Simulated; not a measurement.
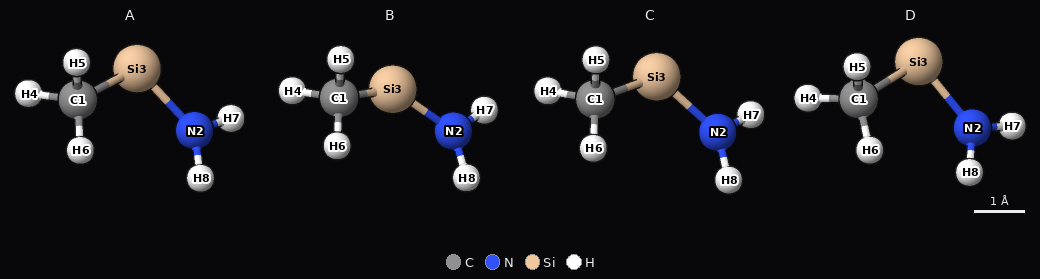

4 geometries from one relaxation of CH$_{5}$NSi, in shuffled order. A ball-and-stick model, seen at a tilt.

Level of theory: RKS PBE-D4/def2-SVP. Set-up: force threshold 0.03 eV/Å; at most 250 steps.

Order the frames from highest to lowest energy.

B, C, A, D. They are steps 0, 2, 3, 8, at +134.1 kcal/mol, +12.6 kcal/mol, +4.20 kcal/mol relative to the last. The energy falls by 134.1 kcal/mol in 6 accepted moves (8 points after the start). Largest force component: 22 eV/Å at the start, 0.023 eV/Å at the end. The line search rejected the trial steps at points 5, 7 of the run, counted from 0. The largest move after the best rigid fit is that of Si3, 0.68 Å. By element the largest moves are Si 0.68 Å, H 0.42 Å, N 0.07 Å, C 0.03 Å. Some distances before and after: C1–Si3 1.423 → 1.930 Å, N2–Si3 1.580 → 1.736 Å, C1–H4 1.097 → 1.113 Å, N2–H8 1.020 → 1.027 Å. Among the angles between lasting bonds that change: C1–Si3–N2 137.4° → 98.8°, Si3–N2–H7 118.4° → 121.5°. Cost: 3.6 s on 2 threads of AMD EPYC 9R45 96-Core, with other jobs on the host.
